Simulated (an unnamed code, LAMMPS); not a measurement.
# Charge trapping in glassy 58SiO2-12Al2O3-15Na2O-15K2O (mol %) (84 atoms), part 3 of 4

Aim: add and remove one electron in glassy 58SiO2-12Al2O3-15Na2O-15K2O (mol %) (84 atoms), with atoms held and relaxed, and read trapping energy and localisation.

unnamed code; Kohn-Sham DFT, PBE, PAW (set soft_2), plane waves.

The cell: 15 Si, 6 Al, 8 Na, 8 K and 47 O. The quench rate of 30 K/ps is many orders above laboratory rates. The network of bonds at the start is that of the classical potential that made the cell. Sampling is at Γ alone, for a cell whose shortest periodic width is 11 Å.

So far. Step 6 (An extra electron, atoms relaxed): The relaxation converged after 5 steps, 0.0292 eV below its start, with a largest force component of 0.025 eV/Å. Step 6 (An extra electron, atoms relaxed): An extra electron, atoms relaxed: the energy stands 7.54 eV above that of the reference, with a moment of 0.98 μB.

### 7. An extra electron, levels at the relaxed geometry

A single point at the new geometry gives levels and spin density.

Contents of input.yaml:

```yaml
crystal:
  lattice:
    - [10.53397, 0.0, 0.0]
    - [0.0, 10.53397, 0.0]
    - [0.0, 0.0, 10.53397]
  atoms:
    - { symbol: Si, position: [0.74622, 0.84595, 0.49661] }
    - { symbol: Si, position: [0.59559, 0.51763, 0.29393] }
    - { symbol: Si, position: [0.14939, 0.90823, 0.7883] }
    - { symbol: Si, position: [0.1565, 0.15832, 0.60494] }
    - { symbol: Si, position: [0.33845, 0.6913, 0.76813] }
    - { symbol: Si, position: [0.96252, 0.61135, 0.11851] }
    [... 72 atom lines left out ...]
    - { symbol: O, position: [0.79041, 0.39696, 0.61436] }
    - { symbol: O, position: [0.78728, 0.08796, 0.98837] }
    - { symbol: O, position: [0.71613, 0.54022, 0.80459] }
    - { symbol: O, position: [0.17594, 0.4214, 0.94137] }
    - { symbol: O, position: [0.17731, 0.01872, 0.67523] }
    - { symbol: O, position: [0.27195, 0.74012, 0.28993] }
total_charge: -1
kpoints:
  mp_grid: { grid: [1, 1, 1] }
hamiltonian:
  xc: pbe
scf:
  occupations: { method: fermi_dirac, width: 0.01 }
  lower_state_search: "off"
output:
  forces: true
  stress: true
  populations: true
  dos:
    method: { smearing: { sigma: 0.15 } }
    de: 0.1
    projected: { site_lists: { Al: [Al], K: [K], Na: [Na], O: [O], Si: [Si] } }
  eigenvalues: true
  write_density: true
  write_potential: true
  volumetric_format: npy
magnetization:
  spin_polarized: true
  initial_magnetization: 1
```

Run with:

```bash
> dft run input.yaml --threads 4 --pin off --max-ram 8192MiB --backend cpu --events-out ev --progress --plain --runs-dir out
```

Numbers of over 12 decimals in the logs are rounded to 6 here.

Log:

```text
[...]
Crystal: 84 atoms, lattice volume = 1168.897 Å³
Basis set: ecut = 420 eV, 22887 PW (Γ), exchange–correlation on 144×144×144 points (8 copies of the dense FFT grid, shifted against one another)
Bands: 337, of which v1, the nominal top of the filled ones, is band 253 counted from 1 (252 counted from 0)
Symmetry: 1 space group operations
[...]
k-points: 1
[...]
Starting moments: Σ|m| = 1 μB on 84 of 84 sites
[...]
SCF iter   1: F=—  HF=-63759.467258 eV  |F-HF|=—  |Δ(HF+E_count)|=         —  Δρ=4.25e-2 (↑4.17e-2 ↓4.25e-2)  dr2=1.25e2  dr2_m=1.80e-2  M=1.000 μB ∫|m|=1.006 μB  β_m=1.00  ethr=3.10e-3  ⟨swp⟩=6.0  Hψ=2882  notcnv=0  defer=138
[...]
SCF iter  16: F=-63713.912688 eV  HF=-63713.912688 eV  |F-HF|=4.58e-9  |Δ(HF+E_count)|=   2.45e-8  Δρ=6.11e-7 (↑6.11e-7 ↓6.05e-7)  dr2=2.08e-8  dr2_m=1.82e-10  M=0.979 μB ∫|m|=1.009 μB  ethr=1.35e-11  ⟨swp⟩=6.0  Hψ=3492  notcnv=0
SCF 1 converged in 16 iterations: F = -63713.912688 eV  dr2 = 2.08e-8
[...]
SCF converged after 16 iterations
Magnetization: 0.9786 μB (252.9893 up, 252.0107 down)
Absolute magnetization: 1.0104 μB (∫|ρ↑−ρ↓|, with the PAW one-centre terms)
[...]
Per-site moments (μB) at R_I (Å): [(0.000613143, 0.654232), (0.0019601, 0.669035), (0.0012432, 0.652828), (0.00126245, 0.657812), (0.00136362, 0.663679), [...]
Free energy (F): -63713.912688 eV
[...]
Internal energy: -63713.911505 eV  (E = F + TS)
E sigma→0 (E₀):  -63713.912096 eV
Entropy (-TS):   -0.001184 eV (-0.014 meV/atom)
Fermi energy:    7.494754 eV
[...]
--- Forces (eV/Å), atoms counted from 1 ---
  atom   1  Si    -0.00362909    -0.00079074    -0.01119946
  atom   2  Si    -0.01269973    -0.00511468    -0.00852716
  atom   3  Si     0.00295183     0.01050828     0.00306040
  atom   4  Si     0.00574661     0.01021862     0.00728028
  atom   5  Si     0.00148565     0.00081241     0.00312424
  atom   6  Si    -0.00597473    -0.00621685     0.00276282
  atom   7  Si     0.00285321    -0.01884493     0.00998894
  atom   8  Si    -0.00302194     0.01718733    -0.01749356
  atom   9  Si    -0.01228836     0.00672782    -0.00057583
  atom  10  Si     0.00232080     0.01098281     0.00225551
  atom  11  Si     0.00898024    -0.01183441    -0.00174222
  atom  12  Si    -0.00227102     0.00476707     0.00403770
  atom  13  Si    -0.00723526     0.00305146     0.02051184
  atom  14  Si    -0.00369783     0.00895576    -0.00206610
[...]
atom  83  O     -0.00550368    -0.00228398    -0.00238247
  atom  84  O      0.00886141    -0.00815267    -0.00252113
  max |Σ_I F_I| component: 5.84e-5 eV/Å
--- Stress (GPa, compression-positive) ---
        3.185809      -0.112042       0.995461
       -0.112049       1.059944      -0.227473
        0.995463      -0.227468       2.771677
  P = ⅓ Tr σ = 2.3391 GPa (23.391 kbar)
--- Band table (eV) ---
[...]
--- Löwdin populations: 84 sites ---
  site symbol       q [e]    m [muB]
     0     Si      2.4070     0.0031
     1     Si      2.2945     0.0087
     2     Si      2.3759     0.0041
[...]
83      O      6.9537     0.0031
  spilling = 0.009614 (of n_electrons = 505.000000)
```

Run time: 61 s. Hardware: 4 threads of AMD EPYC 7R43, shared host; peak memory 2.4 GiB.

An extra electron, levels at the relaxed geometry: the energy stands 7.54 eV above that of the reference, with a moment of 0.98 μB.

The levels nearest the highest filled one (over half full), pooled over k-points and spins:

```
level less the highest filled one (eV)  occupation
                                 -3.11           1
                                 -2.93           1
                                 -2.93           1
                                     0       0.989
                                0.0905       0.011
                                  1.29           0
                                  1.53           0
                                  1.69           0
```

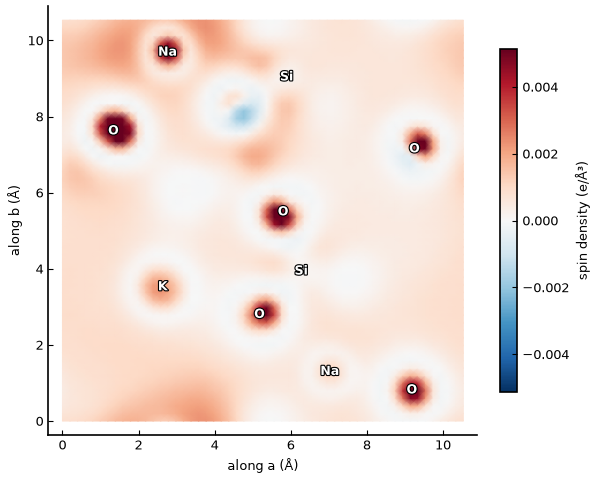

Spin density in the ab plane at fractional z = 0.508, with atoms of Si and Na and K and O within 0.2 Å of it. The map starts off the cell's origin, so that atoms lie inside it.

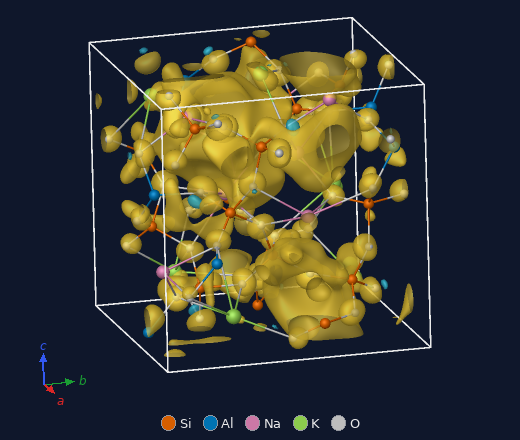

Surfaces of spin density = ±0.0014 e/Å³, which hold about 50 % of the integral of its size. The two colours are the two signs. Bonds to atoms that aren't drawn are left out.

### 8. Neutral at the geometry of the electron

The neutral cell at the new geometry gives the energy of that geometry without the charge.

Contents of input.yaml:

```yaml
crystal:
  lattice:
    - [10.53397, 0.0, 0.0]
    - [0.0, 10.53397, 0.0]
    - [0.0, 0.0, 10.53397]
  atoms:
    [... the 84 atom lines of step 7 ...]
kpoints:
  mp_grid: { grid: [1, 1, 1] }
hamiltonian:
  xc: pbe
scf:
  occupations: { method: fixed }
output:
  forces: true
  stress: true
  populations: true
  dos:
    method: { smearing: { sigma: 0.15 } }
    de: 0.1
    projected: { site_lists: { Al: [Al], K: [K], Na: [Na], O: [O], Si: [Si] } }
  eigenvalues: true
```

Log:

```text
[...]
Crystal: 84 atoms, lattice volume = 1168.897 Å³
Basis set: ecut = 420 eV, 22887 PW (Γ), exchange–correlation on 144×144×144 points (8 copies of the dense FFT grid, shifted against one another)
Bands: 336, of which v1, the nominal top of the filled ones, is band 252 counted from 1 (251 counted from 0)
Symmetry: 1 space group operations
[...]
k-points: 1
[...]
SCF iter   1: F=—  HF=-63721.422255 eV  |F-HF|=—  |Δ(HF+E_count)|=         —  Δρ=1.87e-3  dr2=7.01e-2  ethr=1.77e-3  ⟨swp⟩=5.0  Hψ=1183  notcnv=0  defer=81
[...]
SCF iter   9: F=-63721.416241 eV  HF=-63721.416241 eV  |F-HF|=1.67e-8  |Δ(HF+E_count)|=   7.94e-8  Δρ=1.61e-6  dr2=2.88e-8  ethr=1.98e-11  ⟨swp⟩=16.0  Hψ=2175  notcnv=0
SCF 1 converged in 9 iterations: F = -63721.416241 eV  dr2 = 2.88e-8
[...]
SCF converged after 9 iterations
Free energy (F): -63721.416241 eV
[...]
Internal energy: -63721.416241 eV  (E = F + TS)
E sigma→0 (E₀):  -63721.416241 eV
Fermi energy:    4.691352 eV
[...]
--- Forces (eV/Å), atoms counted from 1 ---
  atom   1  Si     0.06236394     0.02716071    -0.03988942
  atom   2  Si    -0.05183796    -0.00673169     0.03227301
  atom   3  Si    -0.03490031     0.06504436     0.04400795
  atom   4  Si    -0.12449071    -0.12731501    -0.10221697
  atom   5  Si    -0.01380490     0.25886966     0.07688510
  atom   6  Si    -0.01998221     0.05418362     0.05475774
  atom   7  Si    -0.04541544     0.04178593     0.16953915
  atom   8  Si    -0.02460145    -0.07587773    -0.10790790
  atom   9  Si    -0.10253967     0.04896550     0.06058542
  atom  10  Si     0.14558882     0.13493108     0.07988267
  atom  11  Si    -0.00436229    -0.04499404    -0.04164501
  atom  12  Si     0.20878969    -0.03304042    -0.16711296
  atom  13  Si     0.04159334    -0.13264523     0.08969323
  atom  14  Si     0.16595622    -0.05552420    -0.00358307
[...]
atom  83  O      0.00714281     0.04068923     0.01087277
  atom  84  O      0.05346516    -0.08135337    -0.02688595
  max |Σ_I F_I| component: 3.79e-5 eV/Å
--- Stress (GPa, compression-positive) ---
        3.155932      -0.103076       1.023673
       -0.103083       0.976615      -0.233475
        1.023674      -0.233470       2.765410
  P = ⅓ Tr σ = 2.2993 GPa (22.993 kbar)
--- Band table (eV) ---
[...]
--- Löwdin populations: 84 sites ---
  site symbol       q [e]
     0     Si      2.4013
     1     Si      2.2864
     2     Si      2.3700
[...]
83      O      6.9470
  spilling = 0.009536 (of n_electrons = 504.000000)
```

Wall time 26 s (4 threads); peak memory 1.5 GiB.

Neutral at the geometry of the electron: the energy stands 0.0370 eV above that of the reference.

### 9. An extra hole, atoms held

The electron count changes by one with the atoms held: a vertical process, on a uniform background, with spin and a narrow Fermi–Dirac smearing. Its energy against the neutral cell hangs on the program's zero of potential.

input.yaml: that of step 8 with these lines changed.

```diff
@@ -6,3 +6,4 @@
   atoms:
-    [... the 84 atom lines of step 7 ...]
+    [... the 84 atom lines of step 4 ...]
+total_charge: 1
 kpoints:
@@ -12,3 +13,4 @@
 scf:
-  occupations: { method: fixed }
+  occupations: { method: fermi_dirac, width: 0.01 }
+  lower_state_search: "off"
 output:
@@ -22 +24,7 @@
   eigenvalues: true
+  write_density: true
+  write_potential: true
+  volumetric_format: npy
+magnetization:
+  spin_polarized: true
+  initial_magnetization: 1
```

Log:

```text
[...]
Crystal: 84 atoms, lattice volume = 1168.897 Å³
Basis set: ecut = 420 eV, 22887 PW (Γ), exchange–correlation on 144×144×144 points (8 copies of the dense FFT grid, shifted against one another)
Bands: 336, of which v1, the nominal top of the filled ones, is band 252 counted from 1 (251 counted from 0)
Symmetry: 1 space group operations
[...]
k-points: 1
[...]
Starting moments: Σ|m| = 1 μB on 84 of 84 sites
[...]
SCF iter   1: F=—  HF=-63775.405045 eV  |F-HF|=—  |Δ(HF+E_count)|=         —  Δρ=4.85e-2 (↑4.52e-2 ↓4.85e-2)  dr2=1.43e2  dr2_m=7.59e-1  M=1.000 μB ∫|m|=1.052 μB  β_m=1.00  ethr=3.10e-3  ⟨swp⟩=6.0  Hψ=2876  notcnv=0  defer=138
[...]
SCF iter   2: F=—  HF=-63745.111509 eV  |F-HF|=—  |Δ(HF+E_count)|=         —  Δρ=3.02e-2 (↑2.68e-2 ↓3.02e-2)  dr2=5.79e1  dr2_m=6.08e-1  M=0.126 μB ∫|m|=0.299 μB  β_m=0.30  ethr=3.10e-3  ⟨swp⟩=3.0  Hψ=1258  notcnv=0  defer=158
[...]
spin=Collinear: Kerker preconditioning applied to the charge; magnetization (m = ρ↑ − ρ↓) channel mixes plain (no charge-response kernel on spin).
SCF iter   3: F=—  HF=-63738.616734 eV  |F-HF|=—  |Δ(HF+E_count)|=    6.49e0  Δρ=2.21e-2 (↑2.00e-2 ↓2.21e-2)  dr2=3.95e1  dr2_m=3.53e-1  M=0.995 μB ∫|m|=1.065 μB  β_m=0.30  ethr=3.10e-3  ⟨swp⟩=2.0  Hψ=787  notcnv=0  defer=158
SCF iter   4: F=—  HF=-63733.959113 eV  |F-HF|=—  |Δ(HF+E_count)|=    4.66e0  Δρ=1.91e-2 (↑1.40e-2 ↓1.91e-2)  dr2=2.69e1  dr2_m=4.80e-1  M=0.717 μB ∫|m|=0.867 μB  β_m=0.30  ethr=3.10e-3  ⟨swp⟩=3.0  Hψ=858  notcnv=0  defer=158
[...]
SCF iter  17: F=—  HF=-63725.329169 eV  |F-HF|=—  |Δ(HF+E_count)|=   3.23e-2  Δρ=9.29e-3 (↑2.29e-3 ↓9.29e-3)  dr2=2.31e0  dr2_m=1.50e-1  M=0.996 μB ∫|m|=1.114 μB  β_m=0.30  ethr=1.35e-4  ⟨swp⟩=3.0  Hψ=718  notcnv=0  defer=154
[...]
spin-set hold released at iteration 17 (site moments' squared step at or under half its running peak, from the soft ceiling on): the magnetisation degrees of freedom join the quasi-Newton model from the next iteration; the mixer history was flushed
SCF iter  18: F=—  HF=-63725.387482 eV  |F-HF|=—  |Δ(HF+E_count)|=   5.83e-2  Δρ=1.18e-2 (↑1.49e-3 ↓1.18e-2)  dr2=2.15e0  dr2_m=3.91e-1  M=1.000 μB ∫|m|=1.164 μB  β_m=0.20  ethr=1.35e-4  ⟨swp⟩=2.5  Hψ=1017  notcnv=0  defer=154
SCF iter  19: F=—  HF=-63725.288885 eV  |F-HF|=—  |Δ(HF+E_count)|=   9.86e-2  Δρ=7.86e-3 (↑1.27e-3 ↓7.86e-3)  dr2=8.95e-1  dr2_m=1.99e-1  M=0.998 μB ∫|m|=1.135 μB  β_m=0.61  ethr=1.35e-4  ⟨swp⟩=2.0  Hψ=832  notcnv=0  defer=154
[...]
SCF iter  24: F=—  HF=-63725.260885 eV  |F-HF|=—  |Δ(HF+E_count)|=   8.06e-3  Δρ=3.74e-3 (↑2.14e-4 ↓3.74e-3)  dr2=3.34e-1  dr2_m=3.67e-2  M=1.000 μB ∫|m|=1.093 μB  β_m=0.39  ethr=1.14e-4  ⟨swp⟩=1.0  Hψ=518  notcnv=0  defer=154
[...]
SCF iter  26: F=—  HF=-63725.254910 eV  |F-HF|=—  |Δ(HF+E_count)|=   7.86e-3  Δρ=1.05e-3 (↑2.04e-4 ↓1.05e-3)  dr2=3.72e-2  dr2_m=3.11e-3  M=1.000 μB ∫|m|=1.082 μB  β_m=0.19  ethr=6.63e-5  ⟨swp⟩=2.0  Hψ=648  notcnv=0  defer=154
[...]
SCF iter  47: F=-63725.252171 eV  HF=-63725.252171 eV  |F-HF|=5.87e-9  |Δ(HF+E_count)|=  2.40e-10  Δρ=6.46e-7 (↑1.18e-7 ↓6.46e-7)  dr2=7.25e-9  dr2_m=1.19e-9  M=1.000 μB ∫|m|=1.082 μB  β_m=0.19  ethr=1.99e-12  ⟨swp⟩=4.5  Hψ=2846  notcnv=0
SCF iter  48: F=-63725.252171 eV  HF=-63725.252171 eV  |F-HF|=2.76e-10  |Δ(HF+E_count)|=  1.67e-10  Δρ=1.84e-7 (↑9.46e-8 ↓1.84e-7)  dr2=5.80e-10  dr2_m=1.18e-10  M=1.000 μB ∫|m|=1.082 μB  ethr=1.44e-12  ⟨swp⟩=4.5  Hψ=2490  notcnv=0
SCF 1 converged in 48 iterations: F = -63725.252171 eV  dr2 = 5.80e-10
[...]
SCF converged after 48 iterations
Magnetization: 0.9999 μB (251.9999 up, 251.0001 down)
Absolute magnetization: 1.0828 μB (∫|ρ↑−ρ↓|, with the PAW one-centre terms)
[...]
Per-site moments (μB) at R_I (Å): [(-8.514587083036809e-5, 0.654131), (-2.1912256187152716e-5, 0.668052), (-0.000222105, 0.652375), (-0.00013082, 0.657289), (-2.2087081167851012e-5, [...]
Free energy (F): -63725.252171 eV
[...]
Internal energy: -63725.237232 eV  (E = F + TS)
E sigma→0 (E₀):  -63725.244701 eV
Entropy (-TS):   -0.014939 eV (-0.178 meV/atom)
Fermi energy:    3.513432 eV
[...]
Σ components = -63725.252171   (vs F -63725.252171, Δ=0.00e0)
--- Forces (eV/Å), atoms counted from 1 ---
  atom   1  Si     0.04193498     0.03589257     0.04274551
  atom   2  Si    -0.11504721     0.03974069     0.03498568
  atom   3  Si    -0.05541560    -0.20659416    -0.39139398
  atom   4  Si     0.23985762     0.05539171     0.41211427
[...]
atom  84  O     -0.10581809     0.15375977     0.00005795
  max |Σ_I F_I| component: 7.33e-5 eV/Å
--- Stress (GPa, compression-positive) ---
        3.711956      -0.036224       1.121621
       -0.036231       1.765921      -0.150086
        1.121623      -0.150082       3.572246
  P = ⅓ Tr σ = 3.0167 GPa (30.167 kbar)
--- Band table (eV) ---
[...]
--- Löwdin populations: 84 sites ---
  site symbol       q [e]    m [muB]
     0     Si      2.3969    -0.0014
     1     Si      2.2820    -0.0003
     2     Si      2.3579    -0.0021
[...]
83      O      6.9381     0.0216
  spilling = 0.009367 (of n_electrons = 503.000000)
```

Elapsed: 1.7 min, on 4 threads; peak memory 2.4 GiB.

An extra hole, atoms held: the energy stands 3.80 eV below that of the reference, with a moment of 1.00 μB.

The levels nearest the highest filled one (over half full), pooled over k-points and spins:

```csv
level less the highest filled one (eV),occupation
-0.0844,1
-0.0609,0.999
-0.0191,0.941
0,0.702
0.0145,0.357
4.18,0
4.19,0
5.74,0
```

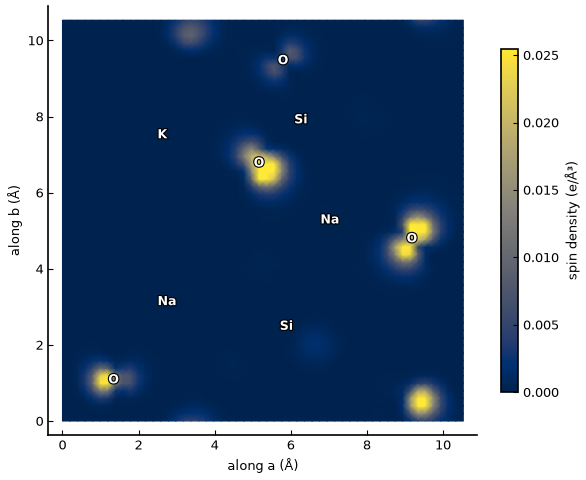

Spin density in the ab plane at fractional z = 0.496, with atoms of Si and Na and K and O within 0.2 Å of it. The map starts off the cell's origin, so that atoms lie inside it.

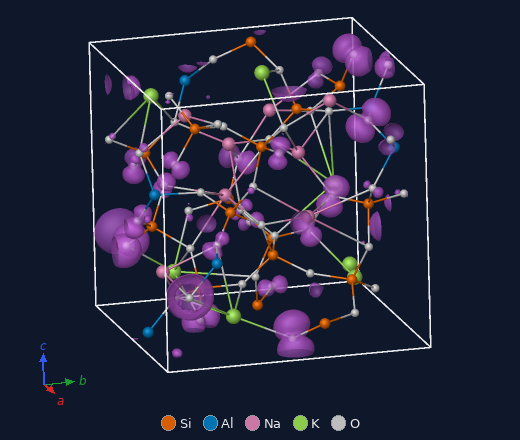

Surface of spin density = 0.0086 e/Å³, which holds about 70 % of the integral of its size. Bonds to atoms that aren't drawn are left out.

### 10. An extra hole, atoms relaxed

The atoms now respond to the charge; the energy gained comes from screening by the atoms, from trapping if the charge localises, and from any strain left in the reference.

Input and log are left out; they have the form of those shown for this kind of step.

Run time: 3.9 min. Hardware: 4 threads of AMD EPYC 7R43, shared host; peak memory 2.3 GiB; 15 min of CPU time.

The relaxation converged after 10 steps, 0.349 eV below its start, with a largest force component of 0.027 eV/Å.

An extra hole, atoms relaxed: the energy stands 4.15 eV below that of the reference, with a moment of 1.00 μB.

### 11. An extra hole, levels at the relaxed geometry

A single point at the new geometry gives levels and spin density.

Input and log are left out; they have the form of those shown for this kind of step.

The job ended after 44 s (4 threads of AMD EPYC 7R43, shared host; peak memory 2.4 GiB).

An extra hole, levels at the relaxed geometry: the energy stands 4.15 eV below that of the reference, with a moment of 1.00 μB.

The surroundings of O73, which holds the most spin, nearest first, numbered as they follow in the input and with coordinates relative to it.

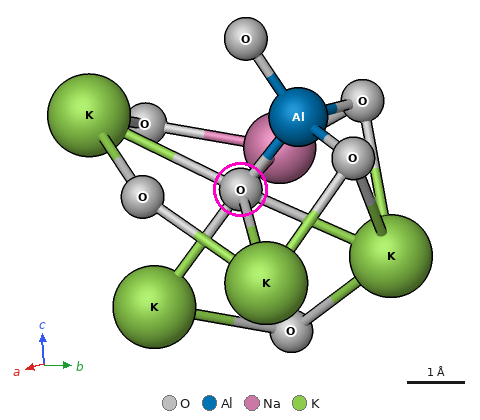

The atoms of the table, within 3.5 Å (arrows a, b, c point along x, y, z); some may hide others; the central atom is ringed.

```csv
atom,x,y,z,distance (Å),Löwdin charge (e),moment (μB)
O73,0.00,0.00,0.00,0.00,-0.73,0.51
Al19,-0.12,1.18,1.33,1.78,1.29,0.00
Na25,-2.34,-0.56,0.40,2.44,0.84,0.00
O76,2.61,-0.47,0.22,2.66,-0.81,0.20
K35,0.49,-1.59,-2.10,2.68,0.87,0.00
O61,-1.88,1.46,1.38,2.76,-0.87,0.01
O43,0.54,2.68,0.74,2.83,-0.87,0.00
O63,0.49,0.52,2.80,2.89,-0.83,0.01
K33,-1.56,2.12,-1.33,2.95,0.89,0.00
K37,1.04,-2.46,1.38,3.01,0.87,0.00
K30,2.13,1.73,-1.31,3.04,0.89,0.00
O80,-1.92,-0.22,-2.83,3.42,-0.86,0.00
O56,-1.73,-2.96,0.81,3.52,-0.82,0.00
```

The distance from O73 to O76 changes most, from 3.19 Å in the neutral cell to 2.66 Å.

The levels nearest the highest filled one (over half full), pooled over k-points and spins:

```csv
level less the highest filled one (eV),occupation
-0.0819,1
-0.0802,1
-0.0074,1
0,1
0.300,0
3.94,0
3.94,0
5.45,0
```

(Continued in part 4 of 4.)

[Logs are printed without paths, hosts, clocks, repeated set-up lines and the standing remarks that a program may print on its own settings, such as how far it seeks lower states.]

[Hosts, paths, dates, database ids (printed as entryN), source tags and the programs' standing remarks are cut or masked in the printed files.]
